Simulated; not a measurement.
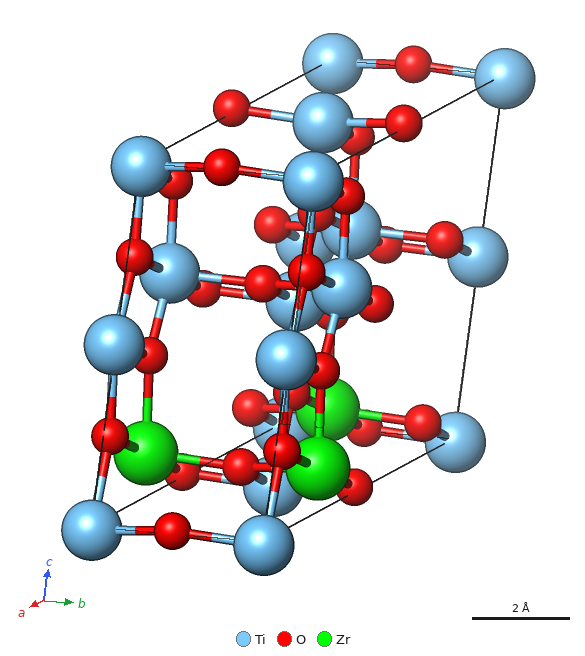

This ball-and-stick model is shown slightly off an axis. Thin lines show the conventional unit cell, with boundary atoms drawn in all their periodic places.

ZrTi$_{3}$O$_{8}$, space group Cm (No. 8), a = 10.584 Å, b = 3.846 Å, c = 7.665 Å, α = 90.00°, β = 110.88°, γ = 90.00°. The structure comes from a structure type filled with these elements by a generator (whether the compound takes this form wasn't checked). Earlier steps of the study may have refined or changed the cell and positions. It was run through an electronic-structure code as a DFT input.

This one geometry was computed with an electronic-structure code (DFT, plane waves, PAW) at five levels of theory: r2SCAN, HSE06, PBE, PBE0 and PBE with spin-orbit coupling. It was relaxed beforehand with r2SCAN.

Q: Which level gives the highest pressure at this volume, and what does that say about its equilibrium volume?

A: Highest: PBE (4.1 GPa) and PBE with spin-orbit coupling (4.1 GPa), which points to the largest equilibrium volume. Lowest, with the smallest volume: HSE06 (-2.4 GPa) and PBE0 (-2.5 GPa). Levels within 0.5 GPa of each other can't be told apart.

Q: How does the band gap change with the level of theory?

A: PBE: a gap of 2.32 eV, indirect; PBE with spin-orbit coupling: a gap of 2.32 eV, indirect; r2SCAN: a gap of 2.70 eV, indirect; HSE06: a gap of 3.81 eV, indirect; PBE0: a gap of 4.57 eV, indirect.

Q: Collect the results in a table.

A:
| level | cutoff (eV) | k-mesh of the run's cell | gap (eV) | pressure (GPa) |
| --- | --- | --- | --- | --- |
| r2SCAN | 500 | 8×8×4 | 2.70 | 0.0 |
| HSE06 | 420 | 4×4×2 | 3.81 | -2.4 |
| PBE | 420 | 8×8×4 | 2.32 | 4.1 |
| PBE0 | 420 | 4×4×2 | 4.57 | -2.5 |
| PBE with spin-orbit coupling | 420 | 8×8×4 | 2.32 | 4.1 |

Gaps are taken on the k-mesh, the band path or extra points of each run.

Timing: 5 timed runs behind this (inputs of 12 atoms) took 7 to 71 s of wall time each (median 23 s), on one NVIDIA H100 GPU, with 2 threads of AMD EPYC 7R13 (Zen 3). For example: PBE band structure, 7 s; r2SCAN single point, 13 s; PBE0 single point, 65 s; HSE06 single point, 71 s. This isn't a like-for-like benchmark. The hosts were shared, and the program was a development build.
